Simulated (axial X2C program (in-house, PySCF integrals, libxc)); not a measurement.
## Relativistic diatomic calculation for RaPd⁺

System: RaPd⁺, single determinant with Ω = 1/2.
Method: HF, two-component X2C with atomic mean-field Coulomb and Gaunt terms, Ra dyall-v2z, Pd dyall-v2z (cores contracted) (axial X2C program (in-house, PySCF integrals, libxc)).

**Summary**

| quantity | value |
| --- | --- |
| outcome | converged |
| hardware | 1 thread of Arm Neoverse N1, 54 GiB of memory available, shared host |
| wall time | 29 s |
| peak memory | 0.58 GiB |

**Remarks**

Hartree–Fock lacks correlation, so it usually binds too weakly. Limits: 7 of the 10 points asked for were kept.

**Input file**
```
{"zs": [88, 46], "q": 1, "bas": ["dyall-v2z", "dyall-v2z"], "levels": ["PBE0", "HF", "TPSS", "B3LYP"], "cc": false, "r0": 3.21, "npts": 10, "nst": 2, "ntry": 6}
```

The line is the task of a batch: nuclear charges, charge, bases, the levels to run, a first guess of the distance and further settings. This report covers HF with spin-orbit coupling. The log is that of the reference distance 2.76 Å.

The run was one of a batch that the task file lists, launched with:
```bash
python <driver script> task.json out
```

**The program's output**
```
two-component X2C + atomic mean field  HF
basis functions 232  fitting functions 1325  grid points 5806
iter        total energy     max residual
   1     -30033.030781235     1.37e+00
   2     -30033.082085561     1.70e-02
   3     -30033.084041862     1.41e-01
   4     -30033.086890823     3.38e-02
   5     -30033.087656848     9.99e-03
   6     -30033.088083664     1.66e-02
   7     -30033.088190737     7.46e-03
   8     -30033.088235799     1.62e-03
   9     -30033.088250635     3.26e-03
  10     -30033.088257712     1.55e-03
  11     -30033.088258951     1.06e-04
  12     -30033.088259125     1.69e-04
  13     -30033.088259162     9.38e-05
  14     -30033.088259178     1.55e-05
  15     -30033.088259182     3.05e-05
  16     -30033.088259184     1.40e-05
  17     -30033.088259184     1.63e-06
converged
one-electron -42465.04439206  Coulomb 12268.39630185  exact exchange -583.92676273  xc functional 0.00000000  nuclear repulsion 776.12657602  atomic mean-field constant -28.63998227
```

**The points of the curve**

| R (Å) | E (hartree) | dipole (D; origin at the first atom, positive when the second is positive) | highest filled (eV) | lowest empty (eV) |
| --- | --- | --- | --- | --- |
| 2.512 | −30033.072000 | 0.35 | −9.46 | −4.12 |
| 2.594 | −30033.079667 | 0.22 | −9.49 | −4.12 |
| 2.677 | −30033.084877 | 0.09 | −9.49 | −4.12 |
| 2.760 | −30033.088259 | 0.00 | −9.49 | −4.12 |
| 2.857 | −30033.090513 | −0.07 | −9.47 | −4.13 |
| 2.953 | −30033.091468 | −0.07 | −9.45 | −4.13 |
| 3.077 | −30033.091441 | 0.01 | −9.41 | −4.14 |

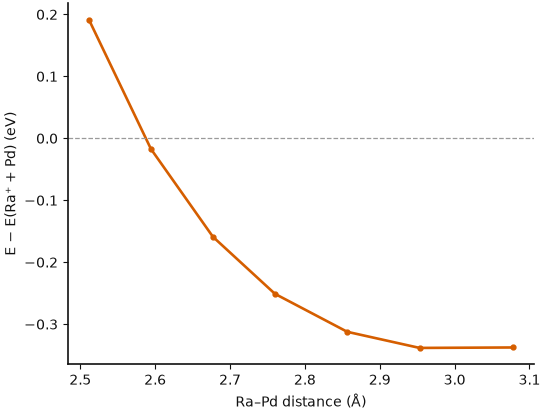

**Figure 1.** Energy at 7 bond lengths, for one set of occupations held fixed; the line joins the points. The lowest point is at 2.95 Å; the points are too few or too rough near it for spectroscopic constants. The lowest point lies 0.34 eV below Ra⁺ + Pd.

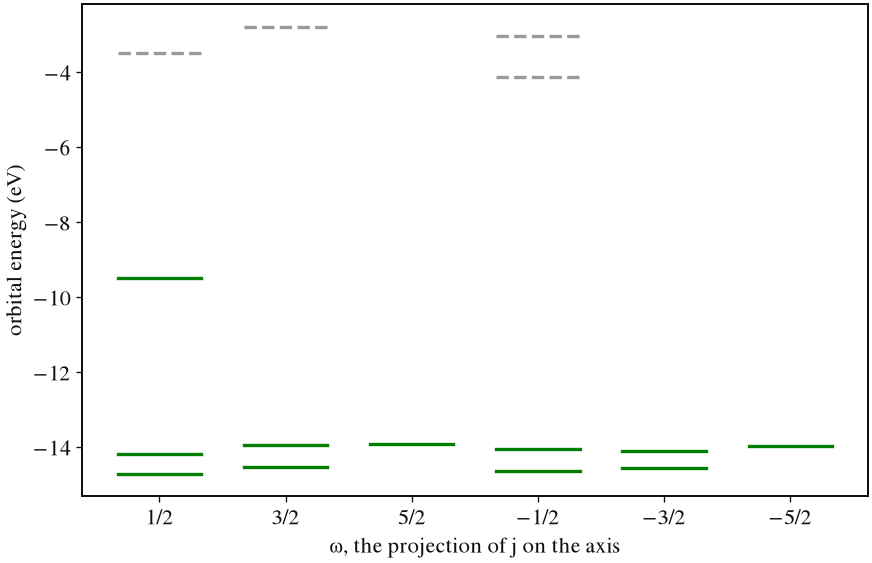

**Figure 2.** Orbital energies near the frontier at 2.76 Å, filled (solid) and empty (dashed). The highest filled spinor (1/2; 64 % Ra s, 27 % Pd s) lies at −9.49 eV, the lowest empty one (−1/2; 76 % Ra s, 18 % Pd s) at −4.12 eV.
